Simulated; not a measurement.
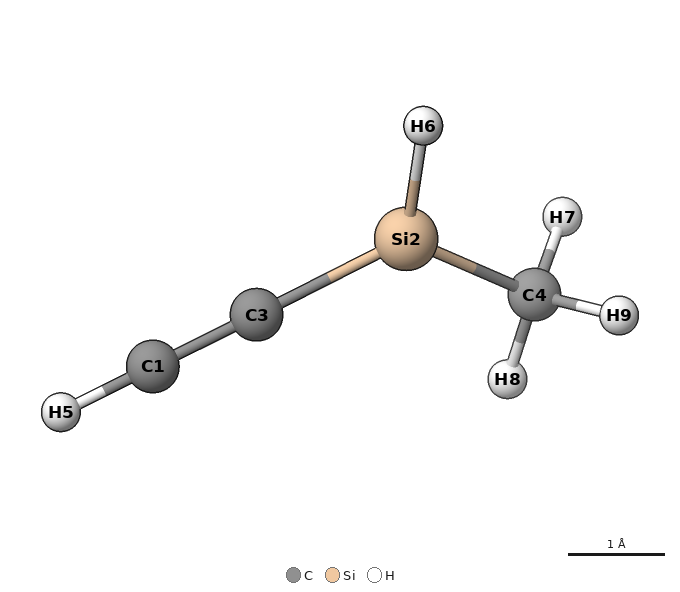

The atoms are numbered. The species has charge +1 and is a spin singlet. Computed geometry: PBE0-D4/def2-TZVP optimisation. No frequency run is at hand to confirm it as a minimum.

Which atoms are bonded, and how long are the bonds?

```json
{"bond": "C1–C3", "length (Å)": "1.211"}
{"bond": "C1–H5", "length (Å)": "1.072"}
{"bond": "Si2–C3", "length (Å)": "1.751"}
{"bond": "Si2–C4", "length (Å)": "1.812"}
{"bond": "Si2–H6", "length (Å)": "1.471"}
{"bond": "C4–H7", "length (Å)": "1.098"}
{"bond": "C4–H8", "length (Å)": "1.090"}
{"bond": "C4–H9", "length (Å)": "1.098"}
```

Run time: the PBE0-D4/def2-TZVP run behind this (9 atoms in its input) took 17 s of wall time on 2 threads of Arm Neoverse V2. The host was shared with other jobs. The program was a development build.
